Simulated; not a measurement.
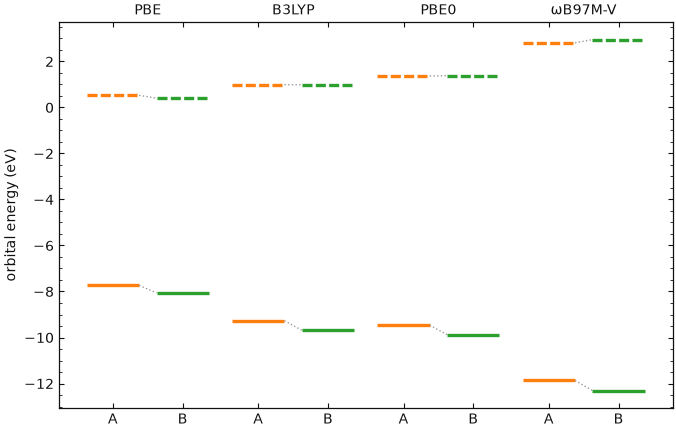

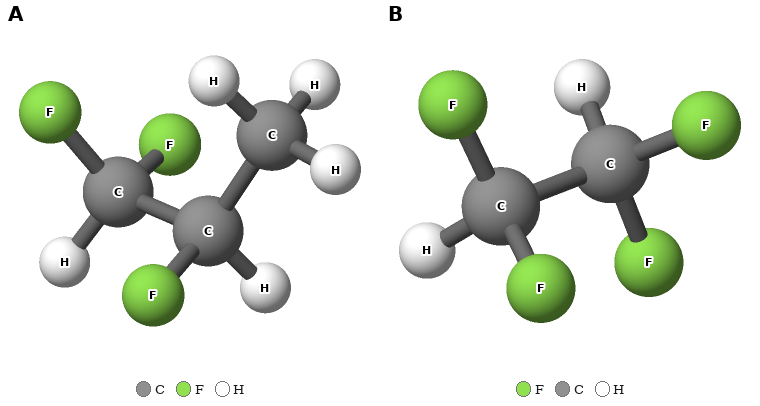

One change: A, C₃H₅F₃ (SMILES C[C@@H](F)C(F)F), becomes B, C₂H₂F₄ (SMILES FC(F)C(F)F). CH₃ on C is replaced by F. HOMO (solid) and LUMO (dashed) computed in def2-TZVPP at PBE0-D4/def2-TZVP geometries, both minima by their frequencies, gas phase. Empty levels above zero depend strongly on the basis.

What does the change do to HOMO and LUMO?

Answer. PBE: the HOMO falls by 0.33 eV, the LUMO falls by 0.12 eV, and the separation goes from 8.26 to 8.47 eV. B3LYP: the HOMO falls by 0.42 eV, the LUMO hardly moves, and the separation goes from 10.26 to 10.67 eV. PBE0: the HOMO falls by 0.42 eV, the LUMO rises by 0.02 eV, and the separation goes from 10.83 to 11.26 eV. ωB97M-V: the HOMO falls by 0.44 eV, the LUMO rises by 0.14 eV, and the separation goes from 14.68 to 15.26 eV.

Do the functionals agree on the effect?

Answer. Not on every direction; the HOMO shift lies between −0.44 and −0.33 eV and the LUMO shift between −0.12 and 0.14 eV, while the separations themselves differ by up to 6.8 eV between functionals.

Note: one conformer of each flexible molecule.
